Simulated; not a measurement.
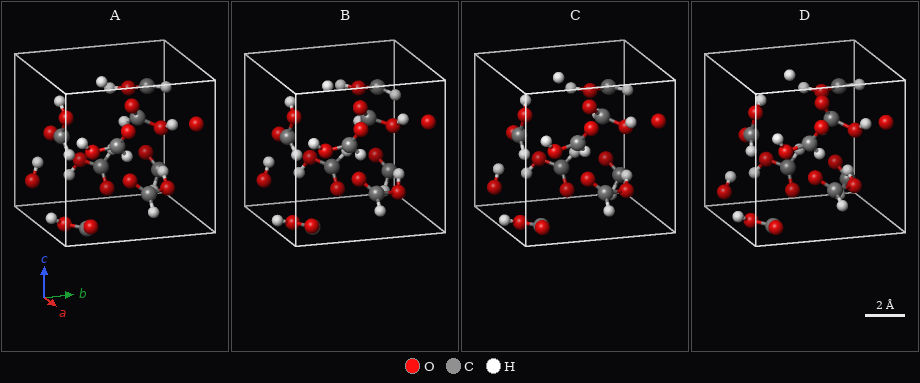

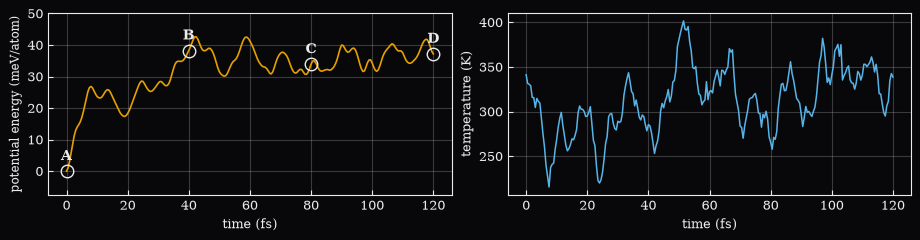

First-principles dynamics of a periodic cell with 8 HCOOH at 1.103 g/cm³, 120 fs long. Frames (A at 0 fs, B at 40 fs, C at 80 fs, D at 120 fs) and the history of the run. Style: ball-and-stick. Shown: the simulation cell, slightly off an axis.

These are results of DFT PBE-D3(BJ), scalar-relativistic, plane waves, PAW, not measurements. Run with plane-wave cutoff 420 eV; k-point mesh 1 × 1 × 1; Fermi-Dirac smearing 0.02 eV; low-accuracy preset; Langevin thermostat (NVT); set temperature 350 K; time step 0.5 fs; friction 0.02 per fs.

Question: Describe the run.

Answer: Over the second half the temperature averages 325 K (spread ±27 K). The potential energy in the second half lies on average 35.4 meV per atom above the first frame. In the second half of the run the atoms are, in the root-mean-square, this far from where they began (common drift taken out): H 0.44 Å, O 0.30 Å, C 0.25 Å. The heavy atoms stay within a fraction of a molecule's size of their starting places; so short a run doesn't tell a liquid from a solid.

Limits of the set-up: the program's low-accuracy preset was used; the periodic images lie only 8.2 Å apart, so the values are limited by the cell's size.

Time and hardware: the PBE-D3(BJ) dynamics run behind this (40 atoms in its input) took 13 min of wall time on one thread of Arm Neoverse V2, with a peak memory of 0.55 GiB. Launch command: `dft run input.yaml --threads 1 --pin off --max-ram 3072MiB --backend cpu --events-out ev --progress --plain --runs-dir out`. The host was shared, and the program was a development build.
